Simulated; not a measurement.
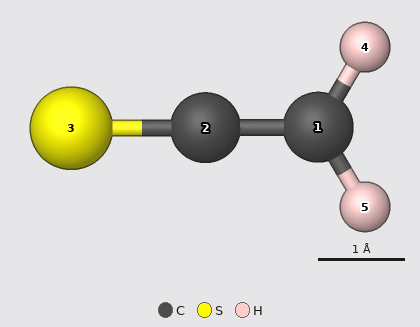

Figure 1. The structure as given in the input (ball-and-stick view, seen on its broad side; atoms are numbered from 1 in the order of the input). Bond lengths as drawn: C–C 1.33 Å, C–H 1.09 Å and C–S 1.58 Å.

**C2H2S: frequency calculation**

C2H2S, SMILES C=C=S, computed with CCSD/cc-pVDZ, RHF.

The geometry was optimised with CCSD/cc-pVDZ. Figures and captions count atoms from 1; the log counts them from 0 in places.

The program's output
```
Functional definition: HF
  name "HF"
  exchange = exact_x
  correlation = 0
these checks for a lower state are left out or cut short: cluster_reference
1235 factors; integrals over basis functions are off by at most 2.2e-9 eV
mean field evaluation 1: about -12907.2090 eV, gradient 2.0e1 eV
mean field evaluation 2: about -12907.2108 eV, gradient 2.0e1 eV
mean field evaluation 4: about -12908.4940 eV, gradient 2.7e0 eV
mean field evaluation 8: about -12908.5433 eV, gradient 2.1e-1 eV
mean field -12908.54366509 eV, -474.3802299670 hartree, gradient 2.4e-8 eV, S^2 0.000000; 0 other end points of the search recorded, 0 dependent functions left out
7 core orbitals not correlated: weight in the atoms' cores, before any rotation towards them, 1.000 or more for the frozen orbitals, at most 0.000 for the correlated occupied ones
reference -12908.54366509 eV, -474.3802299670 hartree; 8, 8 occupied and 41, 41 virtual orbitals, 1235 factors
second order -10.61491077 eV of doubles, -0.00000000 eV of singles
cycle   1  -10.85653048 eV  change   -2.4e-1 eV  update   1.1e-1
cycle   2  -11.21296529 eV  change   -3.6e-1 eV  update   3.5e-2
cycle   3  -11.33024016 eV  change   -1.2e-1 eV  update   2.0e-2
cycle   4  -11.32714015 eV  change    3.1e-3 eV  update   5.6e-3
cycle   5  -11.32753281 eV  change   -3.9e-4 eV  update   2.4e-3
cycle   6  -11.32781669 eV  change   -2.8e-4 eV  update   8.1e-4
cycle   7  -11.32763167 eV  change    1.9e-4 eV  update   3.4e-4
cycle   8  -11.32781378 eV  change   -1.8e-4 eV  update   1.2e-4
cycle   9  -11.32782131 eV  change   -7.5e-6 eV  update   4.3e-5
cycle  10  -11.32781306 eV  change    8.2e-6 eV  update   1.6e-5
cycle  11  -11.32782298 eV  change   -9.9e-6 eV  update   7.0e-6
cycle  12  -11.32782458 eV  change   -1.6e-6 eV  update   1.6e-6
cycle  13  -11.32782624 eV  change   -1.7e-6 eV  update   8.2e-7
cycle  14  -11.32782630 eV  change   -6.0e-8 eV  update   1.7e-7
cycle  15  -11.32782624 eV  change    6.5e-8 eV  update   7.3e-8
cycle  16  -11.32782623 eV  change    1.3e-8 eV  update   3.4e-8
cycle  17  -11.32782506 eV  change    1.2e-6 eV  update   2.1e-7
cycle  18  -11.32782501 eV  change    5.0e-8 eV  update   7.5e-8
cycle  19  -11.32782493 eV  change    8.2e-8 eV  update   2.3e-8
cycle  20  -11.32782492 eV  change    7.3e-9 eV  update   6.8e-9
cycle  21  -11.32782492 eV  change   -5.9e-9 eV  update   2.2e-9
cycle  22  -11.32782492 eV  change  -2.4e-10 eV  update  7.6e-10
the calculation of the forces begins
mean field evaluation 16: about -12908.5437 eV, gradient 2.4e-8 eV
these checks for a lower state are left out or cut short: starts, cluster_reference, orbital_swaps, neighbouring_geometries, increment
1235 factors; integrals over basis functions are off by at most 2.2e-9 eV
mean field -12908.54070668 eV, -474.3801212474 hartree, gradient 3.1e-8 eV, S^2 0.000000; 0 other end points of the search recorded, 0 dependent functions left out
[... from here on the field's lines of each further geometry are left out, up to the last ...]
7 core orbitals not correlated: weight in the atoms' cores, before any rotation towards them, 1.000 or more for the frozen orbitals, at most 0.000 for the correlated occupied ones
reference -12908.54271244 eV, -474.3801949577 hartree; 8, 8 occupied and 41, 41 virtual orbitals, 1235 factors
second order -10.61575243 eV of doubles, -0.00000000 eV of singles
cycle   1  -10.85726450 eV  change   -2.4e-1 eV  update   1.1e-1
cycle   2  -11.21378560 eV  change   -3.6e-1 eV  update   3.5e-2
cycle   3  -11.33111564 eV  change   -1.2e-1 eV  update   2.0e-2
cycle   4  -11.32802601 eV  change    3.1e-3 eV  update   5.6e-3
cycle   5  -11.32842179 eV  change   -4.0e-4 eV  update   2.4e-3
cycle   6  -11.32870617 eV  change   -2.8e-4 eV  update   8.1e-4
cycle   7  -11.32852055 eV  change    1.9e-4 eV  update   3.4e-4
cycle   8  -11.32870247 eV  change   -1.8e-4 eV  update   1.2e-4
cycle   9  -11.32871022 eV  change   -7.7e-6 eV  update   4.3e-5
cycle  10  -11.32870223 eV  change    8.0e-6 eV  update   1.6e-5
cycle  11  -11.32871225 eV  change   -1.0e-5 eV  update   7.0e-6
cycle  12  -11.32871383 eV  change   -1.6e-6 eV  update   1.6e-6
cycle  13  -11.32871544 eV  change   -1.6e-6 eV  update   8.3e-7
cycle  14  -11.32871545 eV  change   -9.7e-9 eV  update   1.7e-7
cycle  15  -11.32871550 eV  change   -5.0e-8 eV  update   7.5e-8
cycle  16  -11.32871549 eV  change    1.4e-8 eV  update   3.3e-8
cycle  17  -11.32871442 eV  change    1.1e-6 eV  update   1.9e-7
cycle  18  -11.32871435 eV  change    6.4e-8 eV  update   6.7e-8
cycle  19  -11.32871430 eV  change    5.6e-8 eV  update   1.7e-8
cycle  20  -11.32871429 eV  change    8.4e-9 eV  update   4.6e-9
cycle  21  -11.32871429 eV  change   -2.3e-9 eV  update   1.4e-9
cycle  22  -11.32871429 eV  change  -2.4e-11 eV  update  5.4e-10
the calculation of the forces begins
these checks for a lower state are left out or cut short: starts, cluster_reference, orbital_swaps, neighbouring_geometries, increment
1235 factors; integrals over basis functions are off by at most 2.2e-9 eV
mean field evaluation 256: about -12908.5445 eV, gradient 7.6e-2 eV
mean field -12908.54448836 eV, -474.3802602215 hartree, gradient 2.3e-8 eV, S^2 0.000000; 0 other end points of the search recorded, 0 dependent functions left out
7 core orbitals not correlated: weight in the atoms' cores, before any rotation towards them, 1.000 or more for the frozen orbitals, at most 0.000 for the correlated occupied ones
reference -12908.54448836 eV, -474.3802602215 hartree; 8, 8 occupied and 41, 41 virtual orbitals, 1235 factors
second order -10.61407149 eV of doubles, -0.00000000 eV of singles
cycle   1  -10.85579706 eV  change   -2.4e-1 eV  update   1.1e-1
cycle   2  -11.21214502 eV  change   -3.6e-1 eV  update   3.5e-2
cycle   3  -11.32936741 eV  change   -1.2e-1 eV  update   2.0e-2
cycle   4  -11.32625795 eV  change    3.1e-3 eV  update   5.6e-3
cycle   5  -11.32664568 eV  change   -3.9e-4 eV  update   2.4e-3
cycle   6  -11.32692876 eV  change   -2.8e-4 eV  update   8.1e-4
cycle   7  -11.32674433 eV  change    1.8e-4 eV  update   3.4e-4
cycle   8  -11.32692695 eV  change   -1.8e-4 eV  update   1.2e-4
cycle   9  -11.32693444 eV  change   -7.5e-6 eV  update   4.3e-5
cycle  10  -11.32692672 eV  change    7.7e-6 eV  update   1.6e-5
cycle  11  -11.32693659 eV  change   -9.9e-6 eV  update   7.0e-6
cycle  12  -11.32693790 eV  change   -1.3e-6 eV  update   1.6e-6
cycle  13  -11.32693964 eV  change   -1.7e-6 eV  update   8.3e-7
cycle  14  -11.32693977 eV  change   -1.3e-7 eV  update   1.7e-7
cycle  15  -11.32693972 eV  change    4.6e-8 eV  update   7.6e-8
cycle  16  -11.32693968 eV  change    4.1e-8 eV  update   3.6e-8
cycle  17  -11.32693834 eV  change    1.3e-6 eV  update   2.8e-7
cycle  18  -11.32693827 eV  change    6.6e-8 eV  update   1.1e-7
cycle  19  -11.32693816 eV  change    1.1e-7 eV  update   2.9e-8
cycle  20  -11.32693815 eV  change    1.1e-8 eV  update   6.3e-9
cycle  21  -11.32693815 eV  change   -2.6e-9 eV  update   1.7e-9
cycle  22  -11.32693815 eV  change   7.6e-11 eV  update  6.5e-10
the calculation of the forces begins
Total energy: -12919.87149002 eV, -474.7965198547 hartree
Atom 0 at     0.561568    -0.255421     0.106719 Å, force     0.000058    -0.000043     0.000015 eV/Å
Atom 1 at    -0.628247     0.285752    -0.119389 Å, force    -0.000089     0.000053     0.000005 eV/Å
Atom 2 at    -2.044457     0.929900    -0.388508 Å, force     0.000032    -0.000018    -0.000008 eV/Å
Atom 3 at     1.418256     0.017088    -0.517856 Å, force    -0.000006     0.000000     0.000000 eV/Å
Atom 4 at     0.692890    -0.977319     0.919054 Å, force     0.000006     0.000007    -0.000012 eV/Å
Dipole moment:     0.182191    -0.082868     0.034623 e Å
Vibrations: 354.21 404.54 721.00 854.71 950.73 1394.92 1837.53 3187.48 3289.55 cm⁻¹, zero-point energy 0.805566 eV
Checks for a lower state left out: cluster_reference
```

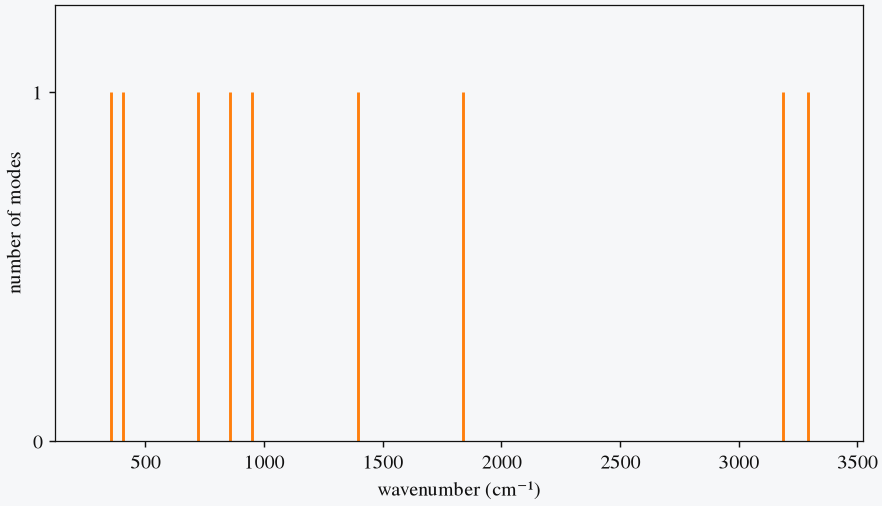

Figure 2. Harmonic vibrational wavenumbers from the force constants; neighbouring modes closer than 13 cm⁻¹ are counted in one stick. 9 modes from 354 to 3290 cm⁻¹, none imaginary.

The run was set up as follows.

Input file
```yaml
crystal:
  periodic: [false, false, false]
  atoms:
    - {symbol: C, position_ang: [0.561568, -0.255421, 0.106719]}
    - {symbol: C, position_ang: [-0.628247, 0.285752, -0.119389]}
    - {symbol: S, position_ang: [-2.044457, 0.929900, -0.388508]}
    - {symbol: H, position_ang: [1.418256, 0.017088, -0.517856]}
    - {symbol: H, position_ang: [0.692890, -0.977319, 0.919054]}
basis:
  gaussian:
    orbitals: cc-pVDZ
correlation:
  method: ccsd
accuracy: high
scf:
  omitted_lower_state_checks: [cluster_reference]
phonons:
  temperatures: {t_min: 298.15, t_max: 298.15, t_step: 1}
```

Run as:
```bash
dft run molecule.yaml --threads 1 --pin off --max-ram 3480MiB --events-out events.jsonl --progress --plain --runs-dir runs
```

Results in brief

- outcome: converged
- total energy: −474.796520 hartree
- SCF energy: −474.380230 hartree
- MP2 energy: −474.770321 hartree
- CCSD energy: −474.796520 hartree
- correlation energy: −0.416290 hartree
- basis functions: 56
- largest force: 0.000 eV/Å
- T1 diagnostic: 0.019
- SCF solution under orbital rotations: stable
- zero-point energy: 0.029604 hartree
- wavenumbers, lowest and highest: 354 and 3290 cm⁻¹
- hardware: 1 thread of Arm Neoverse N1, 24 GiB of memory available, shared host
- wall time: 5.8 min
- peak memory: 0.24 GiB
